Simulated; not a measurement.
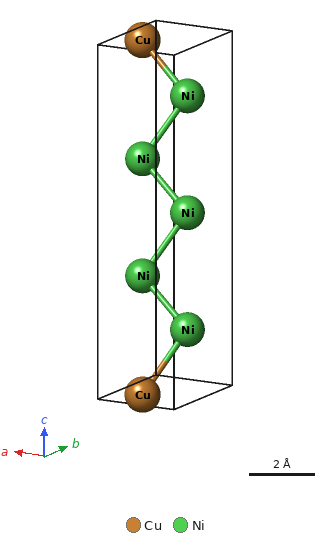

The structure as given in the input (ball-and-stick view of the cell of the calculation, seen at an oblique angle). An atom can appear more than once, as a periodic image. Near neighbours in the periodic cell (some may lie outside the picture): Cu has 6 Cu at 2.49 Å and 6 Ni at 2.55 Å; Ni has 3 Cu at 2.55 Å and 9 Ni at 2.49 Å; Ni has 12 Ni at 2.49 to 2.50 Å.

## Band-structure calculation, with input and output: CuNi$_{5}$

The run: band-structure calculation of CuNi$_{5}$ (P-6m2, 6 atoms in the cell). Method and program: DFT PBE, scalar-relativistic, plane waves, PAW, spin-polarised.

The structure was made by a generator, so it may or may not be a known phase. Figures and captions count atoms from 1; the log counts them from 0 in places.

The input
```yaml
crystal:
  lattice:
    - [2.4911982921, -2.89e-08, 0.0]
    - [-1.2455991211, 2.1574410213, 0.0]
    - [0.0, 0.0, 12.3539738]
  atoms:
    - { symbol: Cu, position: [0.6666666667, 0.3333333333, 0.0] }
    - { symbol: Ni, position: [0.3333333333, 0.6666666667, 0.829656], spin: 0.54 }
    - { symbol: Ni, position: [0.3333333333, 0.6666666667, 0.170344], spin: 0.54 }
    - { symbol: Ni, position: [0.3333333333, 0.6666666667, 0.5], spin: 0.74 }
    - { symbol: Ni, position: [0.6666666667, 0.3333333333, 0.334886], spin: 0.74 }
    - { symbol: Ni, position: [0.6666666667, 0.3333333333, 0.665114], spin: 0.74 }
basis:
  ecutwfc: 420
kpoints:
  mp_grid: { grid: [18, 18, 4] }
  band_path:
    path:
      - [[0.0, 0.0, 0.0], [0.5, 0.0, 0.0], [0.33333333, 0.33333333, 0.0], [0.0, 0.0, 0.0], [0.0, 0.0, 0.5], [0.5, 0.0, 0.5], [0.33333333, 0.33333333, 0.5], [0.0, 0.0, 0.5]]
      - [[0.5, 0.0, 0.5], [0.5, 0.0, 0.0]]
      - [[0.33333333, 0.33333333, 0.5], [0.33333333, 0.33333333, 0.0]]
    npoints: 14
hamiltonian:
  xc: pbe
scf:
  occupations: { method: gaussian, width: 0.1 }
  n_extra_bands: 15
output:
  forces: true
  stress: true
  eigenvalues: true
  populations: true
  dos: { projected: true, de: 0.02, nscf_kmesh: { grid: [22, 22, 5] } }
  bader: true
  write_density: true
  write_potential: true
  elf: true
  volumetric_format: npy
magnetization:
  spin_polarized: true
checkpoint:
  read: start.run
  write: ck
  compress: false
  write_wavefunctions: false
  write_every: 100000
```

Machine: 4 threads of Intel Xeon (Granite Rapids), 32 GiB of memory available, shared host.

Launched with:
```bash
dft run input.yaml --threads 4 --pin off --max-ram 8192MiB --backend cpu --events-out ev --progress --plain --runs-dir out
```

What the program printed
```
Warning: checkpoint.read: spin seed differs: saved d661b791ed0a…, current c8534db5b7b8…; the loaded state replaces the seed-built initial guess (but the starting_ns of a DFT+U solve that opens without the state's occupation matrices), so the run may converge into the producing seed's basin, or, where the symmetry group that follows from this deck's starting moments and starting_ns does not hold the saved magnetisation, lose that magnetisation at its first build. Where atoms have moved since the state was saved, this difference can also decide whether moments are moved with them. A self-consistent run of this deck without the state starts from its starting moments and, under a DFT+U term, its starting_ns
scf.n_extra_bands = 15 over 55 filled bands (N_el = 109.0): the run solves 70 bands
Engine: dft, x86_64-unknown-linux-gnu
Pseudopotentials: kind: paw
Pseudopotential: Cu, paw, valence charge 19, recommended cutoff 420 eV (normal), Cu.paw
Pseudopotential: Ni, paw, valence charge 18, recommended cutoff 420 eV (normal), Ni.paw
Functional definition: PBE
  parameter kappa = 0.804
  parameter beta = 0.06672455060314922
  exchange = pbe_x(kappa = kappa, mu = beta*pi^2/3)
  correlation = pbe_c(beta = beta)
Crystal: 6 atoms, lattice volume = 66.398 Å³
Basis set: ecut = 420 eV, 1259 PW (Γ), exchange–correlation on 36×36×180 points (8 copies of the dense FFT grid, shifted against one another)
Bands: 70, of which v1, the nominal top of the filled ones, is band 55 counted from 1 (54 counted from 0)
Symmetry: 12 space group operations
Space group: P-6m2 (ITA 187), of the structure as read, at distance tolerance 4.0e-5 Å
Magnetic group: BNS 187.209 (UNI 1439), of the structure as read, at distance tolerance 4.0e-5 Å
k-points: 111 of 1296 (time reversal used)
Non-local potential: Cu, projectors of the file, l = 0: 3, l = 1: 2, l = 2: 3, l = 3: 1
Non-local potential: Ni, projectors of the file, l = 0: 3, l = 1: 2, l = 2: 3, l = 3: 1
PAW form: soft (Blöchl's): semilocal exchange-correlation on the pseudo side does not see the compensation charge
PAW one-centre angular grid: Cu, 590 points (default); XC on 64 Gauss nodes
PAW one-centre angular grid: Ni, 590 points (default); XC on 64 Gauss nodes
Initial density: read from a saved state, or passed on in memory by an earlier SCF of this step, an earlier step, the calling program or the single point that the run made first
Stability of the state it starts from, as read at its close in the collinear treatment: not read negative (Ritz values of 1 − χ₀K, real part plus size of imaginary part, from 3.1 to 6.0, by its mixing steps under the symmetry group of the SCF that read it); its run was given moments
Starting moments: Σ|m| = 3.3 μB on 5 of 6 sites; this step starts from the density that it was given
Initial wavefunctions: pseudopotential atomic-orbital guess
Functional: x = pbe(κ = 0.804, μ = 0.2195149727645171), c = pbe(β = 0.06672455060314922)
iter 1 solved again at ethr=1.15e-8 eV; its pass at ethr=3.10e-3 eV (dr2=1.26e-5 eV) is discarded
SCF iter   1: F=—  HF=-35823.607135 eV  |F-HF|=—  |Δ(HF+E_count)|=         —  Δρ=5.82e-7 (↑4.05e-7 ↓5.82e-7)  dr2=6.71e-10  dr2_m=2.18e-11  M=2.799 μB ∫|m|=3.251 μB  β_m=0.30  ethr=1.15e-8  ⟨swp⟩=4.1  Hψ=97166  notcnv=0
preconditioner: auto → Kerker (q_TF=auto, 2.963 Å⁻¹)  [metal: Δε(μ)=0.001 eV  Ē_g=10.622 eV  σ=0.100 eV  W_gap=0.00  n_scr=28 (ndim 8)  ℏωp=35.6 eV  f_vac=0.000  D(μ)=11.26/eV (n_scr^D=188)]
spin=Collinear: Kerker preconditioning applied to the charge; magnetization (m = ρ↑ − ρ↓) channel mixes plain (no charge-response kernel on spin).
SCF iter   2: F=-35823.607135 eV  HF=-35823.607135 eV  |F-HF|=2.04e-9  |Δ(HF+E_count)|=   1.50e-8  Δρ=1.05e-6 (↑3.73e-7 ↓1.05e-6)  dr2=2.06e-9  dr2_m=8.76e-11  M=2.799 μB ∫|m|=3.251 μB  ethr=1.00e-12  ⟨swp⟩=11.3  Hψ=100505  notcnv=0
SCF 1 converged in 2 iterations: F = -35823.607135 eV  dr2 = 2.06e-9
  greatest PAW one-centre occupation: 1.001 electrons in one spin orbital (limit 2), on the Ni atom at site 2 (counted from 0), in its partial waves of l = 1
NSCF: frozen V_eff on 129 k-points
NSCF: frozen V_eff on 156 k-points
SCF converged after 2 iterations
Magnetization: 2.7987 μB (55.8994 up, 53.1006 down)
Absolute magnetization: 3.2606 μB (∫|ρ↑−ρ↓|, with the PAW one-centre terms)
Spin contamination: 0.0443 ħ² per cell (⟨S²⟩ above its minimum at these occupations)
Per-site moments (μB) at R_I (Å): [(-0.009386537231515444, 1.0276192954976788), (0.4898916132212983, 1.027179027301795), (0.48989161322129815, 1.0271790273017953), (0.6742788595108585, 1.0276192954976788), (0.6695182785087042, 1.0271790273017953), (0.6695182785087043, 1.027179027301795)]
Free energy (F): -35823.607135 eV
Harris-Foulkes:  -35823.607135 eV  (|F-HF|=2.04e-9)
Internal energy: -35823.550852 eV  (E = F + TS)
E sigma→0 (E₀):  -35823.578994 eV
Entropy (-TS):   -0.056283 eV (-9.381 meV/atom)
Fermi energy:    17.809465 eV
--- Per-component energies (eV) ---
  E_band       = -1784.316010
  E_kinetic    = 1710.932475
  E_local      = -21273.666251  (includes V_loc(G=0)·N_el)
  E_nonlocal   = 3569.753784
  E_hartree    = 8975.411035
  E_xc         = -513.250239
  E_vxc        = -661.907411  (∫ρ·V_xc dr)
  E_paw        = -9812.768792  (= ΣΔE_a)
  E_vpaw       = -3080.256324  (= ΣTr[D̂ρ^β])
  E_aug_tail   = 0.002975  (compensation charges beyond the density's cutoff)
  E_ewald      = -18479.965839
  E_smearing   = -0.056283  (= −TS)
  E_closure    = -0.000000  (closes the sum)
  Σ components = -35823.607135   (vs F -35823.607135, Δ=0.00e0)
--- Forces (eV/Å), atoms counted from 1 ---
  atom   1  Cu     0.00000000    -0.00000000     0.00000000
  atom   2  Ni    -0.00000000     0.00000000     0.00042825
  atom   3  Ni     0.00000000     0.00000000    -0.00042825
  atom   4  Ni    -0.00000000     0.00000000     0.00000000
  atom   5  Ni     0.00000000    -0.00000000     0.00165493
  atom   6  Ni     0.00000000    -0.00000000    -0.00165493
  max |Σ_I F_I| component: 5.55e-17 eV/Å
--- Stress (GPa, compression-positive) ---
        0.006684       0.000000       0.000000
        0.000000       0.006684       0.000000
        0.000000       0.000000       0.012991
  P = ⅓ Tr σ = 0.0088 GPa (0.088 kbar)
--- Band table (eV; the first three rows and the last of 222) ---
  k-point 0 ↑: bands = ["-94.6319", "-85.8534", "-85.8336", "-85.8271", "-85.5174", "-85.5174", "-51.9966", "-51.9458", "-51.9458", "-46.2961", "-46.2281", "-46.1504", "-46.1504", "-46.1480", "-46.1234", "-46.1234", "-46.1192", "-46.1192", "-45.8778", "-45.8778", "-45.8778", "-45.8778", "-45.7757", "-45.7749", "8.7030", "9.6544", "9.8068", "12.0425", "12.1962", "12.9704", "14.8903", "15.0261", "15.0261", "15.2294", "15.2767", "15.4238", "15.4238", "15.4309", "15.4309", "15.4538", "15.5409", "15.5896", "15.5896", "15.6108", "15.6108", "15.8048", "15.8048", "15.9858", "15.9858", "16.3692", "16.3692", "16.6433", "16.6433", "16.9476", "16.9476", "17.1385", "17.1385", "17.1611", "17.1611", "17.2591", "22.9582", "27.5630", "27.8662", "35.5618", "35.7859", "40.1820", "40.4255", "40.4906", "41.6721", "41.6893"]
  k-point 1 ↑: bands = ["-94.6319", "-85.8534", "-85.8336", "-85.8271", "-85.5174", "-85.5174", "-51.9966", "-51.9458", "-51.9458", "-46.2961", "-46.2281", "-46.1504", "-46.1504", "-46.1480", "-46.1234", "-46.1234", "-46.1192", "-46.1192", "-45.8778", "-45.8778", "-45.8778", "-45.8778", "-45.7756", "-45.7750", "8.7681", "9.2873", "10.2735", "11.5321", "12.5622", "12.9370", "14.8519", "15.0263", "15.0263", "15.1989", "15.3055", "15.4218", "15.4218", "15.4365", "15.4408", "15.4408", "15.5439", "15.5439", "15.6584", "15.6584", "15.7857", "15.7857", "15.8046", "16.0071", "16.0071", "16.3408", "16.3408", "16.6688", "16.6688", "16.9351", "16.9351", "16.9898", "17.1436", "17.1436", "17.1592", "17.1592", "23.3806", "26.0150", "29.5736", "33.5762", "37.7788", "40.1716", "40.3533", "40.6414", "41.2601", "41.7806"]
  k-point 2 ↑: bands = ["-94.6319", "-85.8534", "-85.8336", "-85.8271", "-85.5174", "-85.5174", "-51.9966", "-51.9458", "-51.9458", "-46.2961", "-46.2281", "-46.1504", "-46.1504", "-46.1480", "-46.1234", "-46.1234", "-46.1192", "-46.1192", "-45.8778", "-45.8778", "-45.8778", "-45.8778", "-45.7755", "-45.7751", "8.9334", "8.9985", "10.8020", "10.9783", "12.8053", "12.8294", "14.8244", "15.0265", "15.0265", "15.1805", "15.3299", "15.4203", "15.4203", "15.4241", "15.4553", "15.4553", "15.5137", "15.5137", "15.6924", "15.6924", "15.7610", "15.7610", "16.0291", "16.0291", "16.2914", "16.3129", "16.3129", "16.4787", "16.6933", "16.6933", "16.9215", "16.9215", "17.1516", "17.1516", "17.1541", "17.1541", "24.2362", "24.7802", "31.5199", "31.5482", "39.5650", "39.8924", "40.3232", "40.5042", "40.9026", "40.9272"]
  k-point 110 ↓: bands = ["-94.6159", "-84.9775", "-84.9703", "-84.9703", "-84.8804", "-84.8804", "-52.0275", "-52.0271", "-51.9702", "-45.4640", "-45.4568", "-45.4533", "-45.4311", "-45.4296", "-45.4124", "-45.4023", "-45.3865", "-45.3605", "-45.3601", "-45.3480", "-45.3385", "-45.3300", "-45.2234", "-45.2229", "14.2172", "14.2650", "14.3778", "14.3802", "14.4353", "14.5649", "14.6888", "14.7159", "14.7906", "14.8421", "14.8580", "14.8812", "15.2648", "15.3538", "15.6143", "15.7107", "15.8044", "15.8316", "16.2182", "16.5199", "16.6740", "16.7713", "16.8469", "17.2934", "17.5568", "17.5733", "17.6861", "17.7785", "17.8195", "17.8635", "22.3866", "22.4851", "22.6700", "22.7728", "23.0458", "23.0728", "23.3042", "23.3702", "24.7069", "24.9057", "26.4833", "26.7297", "28.0903", "28.3618", "28.7272", "28.7461"]
--- Löwdin populations: 6 sites ---
  site symbol       q [e]    m [muB]
     0     Cu     18.7763    -0.0011
     1     Ni     17.8218     0.4827
     2     Ni     17.8218     0.4827
     3     Ni     17.7821     0.6653
     4     Ni     17.7749     0.6605
     5     Ni     17.7749     0.6605
  spilling = 0.011451 (of n_electrons = 109.000000)
--- Bader charges: 6 sites ---
  site symbol  charge [e]  shift [e]    m [muB]
     0     Cu      0.0320     0.0002    -0.0252
     1     Ni     -0.0227     0.0001     0.4610
     2     Ni     -0.0227     0.0001     0.4610
     3     Ni     -0.0003     0.0000     0.6360
     4     Ni      0.0069     0.0000     0.6330
     5     Ni      0.0069     0.0000     0.6330
  estimated error of the sums over rays = 1.7e-4 e
```

File bader_charges.tsv
```
# site	symbol	x_ang	y_ang	z_ang	partial_charge_e	electrons	volume_ang3	relative_density_drop	shared_charge_e	partial_wave_shift_e	spin_moment_mub
# quadrature_error_electrons = 1.7e-4
0	Cu	1.2456	0.7191	0.0000	0.03198	28.96802	11.17	-	0.03198	0.00019	-0.02524
1	Ni	0.0000	1.4383	10.2495	-0.02272	28.02272	11.20	-	-0.02272	0.00009	0.46100
2	Ni	0.0000	1.4383	2.1044	-0.02270	28.02270	11.20	-	-0.02270	0.00009	0.46100
3	Ni	0.0000	1.4383	6.1770	-0.00029	28.00029	10.96	-	-0.00029	0.00000	0.63602
4	Ni	1.2456	0.7191	4.1372	0.00686	27.99314	10.94	-	0.00686	0.00000	0.63297
5	Ni	1.2456	0.7191	8.2168	0.00686	27.99314	10.94	-	0.00686	0.00000	0.63297
```

File populations.tsv
```
# site	symbol	l	j	q_up	q_dn
# orbitals = lowdin
# n_electrons = 109.000000
# spilling = 0.011451
0	Cu	0_3S	-	0.998025	0.998067
0	Cu	0_4S	-	0.500709	0.509756
0	Cu	1_3P	-	2.999386	2.999381
0	Cu	2_3D	-	4.889498	4.881513
1	Ni	0_3S	-	0.998056	0.998117
1	Ni	0_4S	-	0.471448	0.482577
1	Ni	1_3P	-	2.999170	2.999143
1	Ni	2_3D	-	4.683596	4.189711
2	Ni	0_3S	-	0.998056	0.998117
2	Ni	0_4S	-	0.471448	0.482577
2	Ni	1_3P	-	2.999170	2.999143
2	Ni	2_3D	-	4.683596	4.189711
3	Ni	0_3S	-	0.998062	0.998132
3	Ni	0_4S	-	0.472470	0.484101
3	Ni	1_3P	-	2.999097	2.999061
3	Ni	2_3D	-	4.754025	4.077105
4	Ni	0_3S	-	0.998053	0.998123
4	Ni	0_4S	-	0.469880	0.480238
4	Ni	1_3P	-	2.999101	2.999072
4	Ni	2_3D	-	4.750657	4.079773
5	Ni	0_3S	-	0.998053	0.998123
5	Ni	0_4S	-	0.469880	0.480238
5	Ni	1_3P	-	2.999101	2.999072
5	Ni	2_3D	-	4.750657	4.079773
```

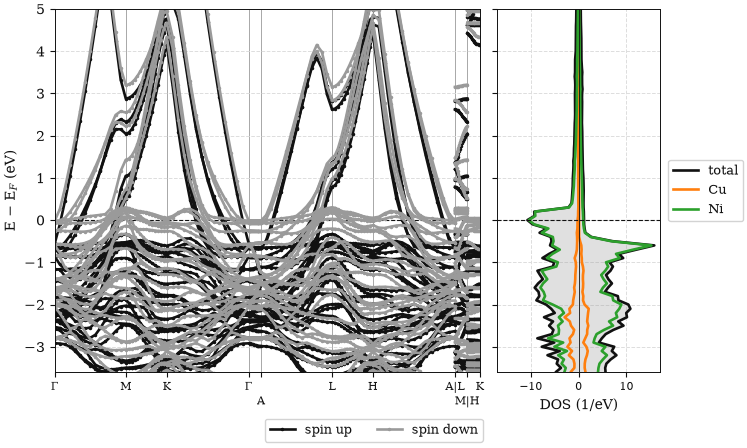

Band structure along Γ–M–K–Γ–A–L–H–A|L–M|H–K and density of states (projected on Löwdin-orthogonalised atomic shells), with energies from the Fermi level. Bands cross the Fermi level: a metal at this level of theory.

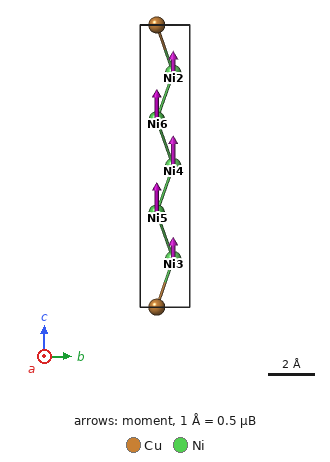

Magnetic moments of the sites as pink arrows (ball-and-stick view of the cell of the calculation, along the a axis; atoms are numbered from 1 in the order of the input); small moments hardly show. The run is collinear, so the axis drawn is arbitrary. Site moments: Ni4, Ni5, Ni6 (0.67 μB); Ni2, Ni3 (0.49 μB). They are counted near the atoms and needn't add up to the moment of the cell.

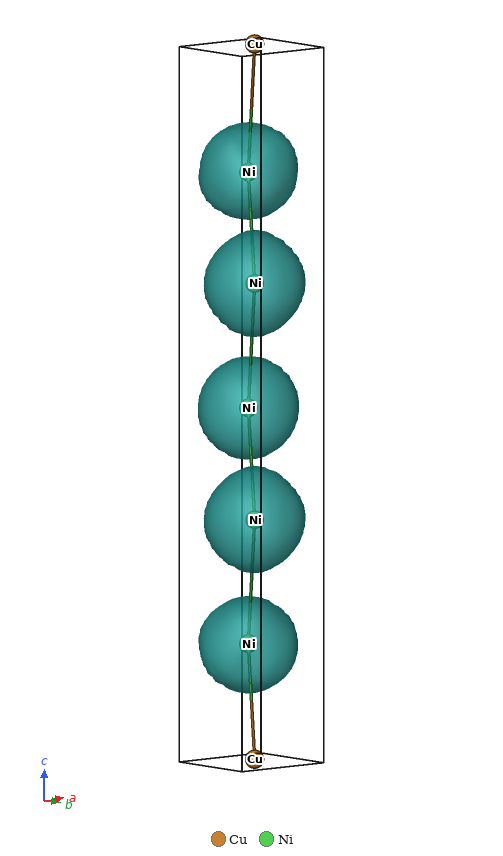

Isosurfaces of the magnetisation density (up minus down) at +0.02 (teal) and −0.02 e/Å³ (pink), seen at an oblique angle. Sticks mark near contacts. The outline is the cell set on symmetry axes. The cell of the calculation (6 atoms) carries 2.8 μB net. Only one sign reaches the isovalue. In a PAW calculation such maps are meaningful between the atoms, not at the nuclei.

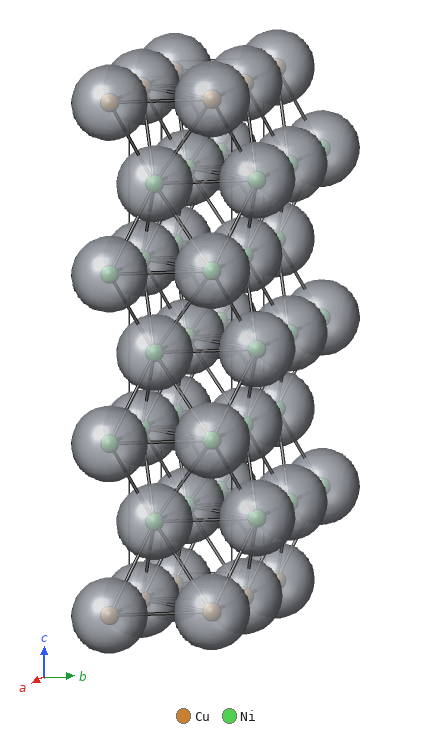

Isosurface of the valence electron density at 0.6 e/Å³ (grey), seen slightly off an axis. Sticks mark near contacts. The outline is the cell set on symmetry axes. At this value the density breaks into separate islands; it holds about 85 % of the electrons treated as valence (semicore included). It is pinched off along the Ni–Ni (2.49 Å), Cu–Cu (2.49 Å) and Cu–Ni (2.55 Å) contacts. On the grid the lowest density along these lines, outside the cores, is 0.32 e/Å³ (Ni–Ni, 2.49 Å), 0.3 e/Å³ (Cu–Cu, 2.49 Å) and 0.28 e/Å³ (Cu–Ni, 2.55 Å).

Key numbers

- outcome: converged
- space group (tolerance 0.01 Å): P-6m2 (187)
- electrons treated: 109
- free energy: −35823.6071 eV
- Fermi energy: 17.809 eV
- gap on the k-point mesh: none (metallic)
- net moment of the cell: 2.80 μB
- integrated absolute moment: 3.26 μB
- pressure: 0.01 GPa
- largest force (length of the vector): 0.002 eV/Å
- wall time: 45 s (CPU time 2.9 min)
- peak memory: 1 GiB

Notes

The program warns: the state was not tested for a lower one.
